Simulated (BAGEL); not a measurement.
# doublet C3H4FS, run twice

Aim: the energy of doublet C3H4FS at ROHF/def2-SVP (density fitting with qzvpp-jkfit).

The calculation is run with BAGEL 1.2.2.

4 further runs of the same task are left out: 1 that didn't finish, 3 set aside as unsound or not needed.

### Step 1. The system as given

The species is C3H4FS (9 atoms), meant as a doublet with charge 0. As SMILES of the parent species, `C=C(F)C[S-]`. The shape is that of a GFN2-xTB optimisation. This is one conformer, not always the lowest. That shape belongs to the parent species and isn't relaxed for this state.

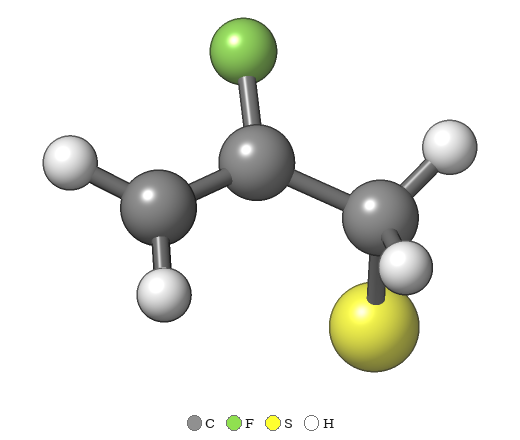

The structure, seen from a chosen angle (carbon grey, fluorine green, sulfur yellow, hydrogen white).

### Step 2. The input as first written

Input file hf.json:

```json
{ "bagel" : [

{
  "title" : "molecule",
  "basis" : "svp",
  "df_basis" : "qzvpp-jkfit",
  "angstrom" : true,
  "geometry" : [
    { "atom" : "C", "xyz" : [   -0.453640,    0.876150,    1.016400 ] },
    { "atom" : "C", "xyz" : [    0.392500,    0.151550,    0.292280 ] },
    { "atom" : "F", "xyz" : [    1.731720,    0.370290,    0.485440 ] },
    { "atom" : "C", "xyz" : [    0.080600,   -0.860230,   -0.735060 ] },
    { "atom" : "S", "xyz" : [   -0.235990,    0.035190,   -2.294430 ] },
    { "atom" : "H", "xyz" : [   -0.109650,    1.652990,    1.677140 ] },
    { "atom" : "H", "xyz" : [   -1.512120,    0.747300,    0.896780 ] },
    { "atom" : "H", "xyz" : [   -0.816270,   -1.427690,   -0.462260 ] },
    { "atom" : "H", "xyz" : [    0.922860,   -1.545540,   -0.876290 ] }
  ]
},
{
  "title" : "uhf",
  "nopen" : 1
},
{
  "title" : "print",
  "file" : "orbitals.molden",
  "orbitals" : true
}

]}
```

The run is started by

```bash
$ BAGEL_NUM_THREADS=1 BAGEL hf.json > hf.out
```

Standard output:

```text
* using 1 threads per process

  ===============================================================
  ===============================================================

  *** Geometry ***

  { "atom" : "C", "xyz" : [     -0.857255,      1.655684,      1.920718 ] },
  { "atom" : "C", "xyz" : [      0.741718,      0.286388,      0.552329 ] },
  { "atom" : "F", "xyz" : [      3.272477,      0.699747,      0.917349 ] },
  { "atom" : "C", "xyz" : [      0.152312,     -1.625599,     -1.389062 ] },
  { "atom" : "S", "xyz" : [     -0.445956,      0.066499,     -4.335844 ] },
  { "atom" : "H", "xyz" : [     -0.207208,      3.123698,      3.169335 ] },
  { "atom" : "H", "xyz" : [     -2.857493,      1.412192,      1.694669 ] },
  { "atom" : "H", "xyz" : [     -1.542527,     -2.697943,     -0.873545 ] },
  { "atom" : "H", "xyz" : [      1.743953,     -2.920647,     -1.655948 ] },

  Number of auxiliary basis functions:      502

  Since a DF basis is specified, we compute 2- and 3-index integrals:
    o Being stored without compression. Storage requirement is 0.035 GB

  Number of basis functions:       94
  Number of electrons      :       47

    * METHOD: MOLECULE                             0.24

  *** Open-shell HF ***

  === Nuclear Repulsion ===
   205.1192485710

      * DIIS with orbital gradients will be used.

  === UHF iteration (svp) ===
      0       -612.38103929          0.02700517           0.13
      1       -612.51467682          0.01400712           0.13
      2       -612.53882795          0.00776589           0.12
      3       -612.54864518          0.00129209           0.11
      4       -612.54928637          0.00044596           0.13
      5       -612.54937874          0.00013790           0.17
      6       -612.54940392          0.00006073           0.13
      7       -612.54941093          0.00004944           0.13
      8       -612.54941692          0.00004277           0.12
      9       -612.54942611          0.00004098           0.13
     10       -612.54943393          0.00004045           0.13
     11       -612.54944281          0.00004010           0.12
     12       -612.54946212          0.00003968           0.17
     13       -612.54949665          0.00003877           0.13
     14       -612.54959744          0.00003758           0.13
     15       -612.54964168          0.00003630           0.12
     16       -612.54973195          0.00003083           0.12
     17       -612.54976764          0.00017749           0.12
     18       -612.54973109          0.00020512           0.15
     19       -612.54974488          0.00019776           0.15
     20       -612.54986115          0.00009383           0.13
     21       -612.54990600          0.00001552           0.13
     22       -612.54991181          0.00001386           0.12
     23       -612.54992420          0.00001185           0.13
     24       -612.54993499          0.00001113           0.13
     25       -612.54994936          0.00001053           0.17
     26       -612.54996800          0.00001020           0.13
[... 60 lines of this table left out ...]
     87       -612.54987133          0.00004116           0.12
     88       -612.55006831          0.00002143           0.12
     89       -612.54993381          0.00003707           0.12
     90       -612.54996597          0.00001290           0.12
     91       -612.54981581          0.00004152           0.13
     92       -612.54999368          0.00000790           0.12
     93       -612.54994185          0.00004274           0.13
     94       -612.55005213          0.00001334           0.13
     95       -612.55014456          0.00000617           0.17
     96       -612.55027596          0.00005494           0.13
     97       -612.55023676          0.00001120           0.13
     98       -612.55030238          0.00002987           0.12
     99       -612.55028529          0.00002126           0.12
    * Max iteration reached in SCF.

    * S^2 (UHF) is 0.7673

    * Permanent dipole moment:
           (    0.583358,     0.457403,    -0.264965) a.u.

    * METHOD: UHF                                 13.15

    * METHOD: PRINT                                0.01

  ===============================================================
```

Run time: 14 s. Hardware: 1 thread of Intel Xeon 6975P-C (Granite Rapids), shared host; peak memory 0.14 GiB.

### Step 3. What went wrong

The iterations ended before the threshold was met.

In place of `"title" : "uhf",`, `BAGEL_NUM_THREADS=1 BAGEL hf.json > hf.out` the sound input has `"title" : "rohf",`, `BAGEL_NUM_THREADS=1 BAGEL input.json > input.out`. The next try takes another reference, ROHF in place of UHF: a different method, not a cure for the first.

### Step 4. Second attempt

Input file input.json:

```json
{ "bagel" : [

{
  "title" : "molecule",
  "basis" : "svp",
  "df_basis" : "qzvpp-jkfit",
  "angstrom" : true,
  "geometry" : [
    { "atom" : "C", "xyz" : [   -0.453640,    0.876150,    1.016400 ] },
    { "atom" : "C", "xyz" : [    0.392500,    0.151550,    0.292280 ] },
    { "atom" : "F", "xyz" : [    1.731720,    0.370290,    0.485440 ] },
    { "atom" : "C", "xyz" : [    0.080600,   -0.860230,   -0.735060 ] },
    { "atom" : "S", "xyz" : [   -0.235990,    0.035190,   -2.294430 ] },
    { "atom" : "H", "xyz" : [   -0.109650,    1.652990,    1.677140 ] },
    { "atom" : "H", "xyz" : [   -1.512120,    0.747300,    0.896780 ] },
    { "atom" : "H", "xyz" : [   -0.816270,   -1.427690,   -0.462260 ] },
    { "atom" : "H", "xyz" : [    0.922860,   -1.545540,   -0.876290 ] }
  ]
},
{
  "title" : "rohf",
  "nopen" : 1
},
{
  "title" : "print",
  "file" : "orbitals.molden",
  "orbitals" : true
}

]}
```

The run is started by

```bash
$ BAGEL_NUM_THREADS=1 BAGEL input.json > input.out
```

Standard output:

```text
* using 1 threads per process

  ===============================================================
  ===============================================================

  *** Geometry ***

  { "atom" : "C", "xyz" : [     -0.857255,      1.655684,      1.920718 ] },
  { "atom" : "C", "xyz" : [      0.741718,      0.286388,      0.552329 ] },
  { "atom" : "F", "xyz" : [      3.272477,      0.699747,      0.917349 ] },
  { "atom" : "C", "xyz" : [      0.152312,     -1.625599,     -1.389062 ] },
  { "atom" : "S", "xyz" : [     -0.445956,      0.066499,     -4.335844 ] },
  { "atom" : "H", "xyz" : [     -0.207208,      3.123698,      3.169335 ] },
  { "atom" : "H", "xyz" : [     -2.857493,      1.412192,      1.694669 ] },
  { "atom" : "H", "xyz" : [     -1.542527,     -2.697943,     -0.873545 ] },
  { "atom" : "H", "xyz" : [      1.743953,     -2.920647,     -1.655948 ] },

  Number of auxiliary basis functions:      502

  Since a DF basis is specified, we compute 2- and 3-index integrals:
    o Being stored without compression. Storage requirement is 0.035 GB

  Number of basis functions:       94
  Number of electrons      :       47

    * METHOD: MOLECULE                             0.19

  *** Open-shell HF ***

  === Nuclear Repulsion ===
   205.1192485710

      * DIIS with orbital gradients will be used.

  === ROHF iteration (svp) ===
      0       -612.38103929          0.02700517           0.13
      1       -612.51103975          0.01401067           0.16
      2       -612.53469128          0.00776735           0.13
      3       -612.54445602          0.00128858           0.13
      4       -612.54500905          0.00044148           0.12
      5       -612.54509481          0.00013572           0.13
      6       -612.54511830          0.00006209           0.12
      7       -612.54512671          0.00005142           0.13
      8       -612.54513267          0.00004509           0.16
      9       -612.54514151          0.00004368           0.13
     10       -612.54514899          0.00004327           0.13
     11       -612.54515766          0.00004301           0.13
     12       -612.54517499          0.00004280           0.12
     13       -612.54519406          0.00004244           0.13
     14       -612.54526786          0.00004182           0.16
     15       -612.54534258          0.00004133           0.13
     16       -612.54533777          0.00003957           0.13
     17       -612.54546738          0.00020834           0.13
     18       -612.54563954          0.00015034           0.12
     19       -612.54555598          0.00006954           0.13
     20       -612.54548964          0.00003790           0.16
     21       -612.54548384          0.00003553           0.14
     22       -612.54548998          0.00003480           0.13
     23       -612.54550364          0.00003437           0.12
     24       -612.54559921          0.00003410           0.13
     25       -612.54569122          0.00005874           0.13
     26       -612.54557921          0.00003247           0.13
     27       -612.54562519          0.00003057           0.13
     28       -612.54567087          0.00003372           0.13
     29       -612.54566198          0.00002716           0.16
     30       -612.54572460          0.00002822           0.13
     31       -612.54577983          0.00002728           0.13
     32       -612.54580944          0.00006170           0.12
     33       -612.54583198          0.00005213           0.12
     34       -612.54581339          0.00005706           0.13
     35       -612.54578762          0.00001724           0.13
     36       -612.54580782          0.00001576           0.16
     37       -612.54582202          0.00001221           0.13
     38       -612.54583528          0.00002030           0.13
     39       -612.54584752          0.00001737           0.12
     40       -612.54584951          0.00001894           0.14
     41       -612.54583008          0.00001181           0.14
     42       -612.54584254          0.00000914           0.12
     43       -612.54584864          0.00000625           0.12
     44       -612.54585139          0.00000578           0.12
     45       -612.54585446          0.00000464           0.16
     46       -612.54585628          0.00000337           0.13
     47       -612.54585651          0.00000194           0.13
     48       -612.54585682          0.00000126           0.13
     49       -612.54585689          0.00000038           0.13
     50       -612.54585702          0.00000030           0.13
     51       -612.54585705          0.00000021           0.12
     52       -612.54585707          0.00000014           0.16
     53       -612.54585707          0.00000008           0.13
     54       -612.54585707          0.00000005           0.13
     55       -612.54585707          0.00000002           0.12
     56       -612.54585707          0.00000001           0.12
     57       -612.54585706          0.00000001           0.12
    * SCF iteration converged.

    * S^2 (ROHF) is 0.7500

    * Permanent dipole moment:
           (    0.579367,     0.460806,    -0.261559) a.u.

    * METHOD: ROHF                                 7.83

    * METHOD: PRINT                                0.01

  ===============================================================
```

Run time: 8.4 s. Hardware: 1 thread of Intel Xeon 6975P-C (Granite Rapids), shared host; peak memory 0.14 GiB.

### Step 5. Results

At ROHF/def2-SVP (density fitting with qzvpp-jkfit):

```
     quantity          value
 total energy  -612.54586 Eh
dipole moment         2.00 D
         ⟨S²⟩          0.750
```
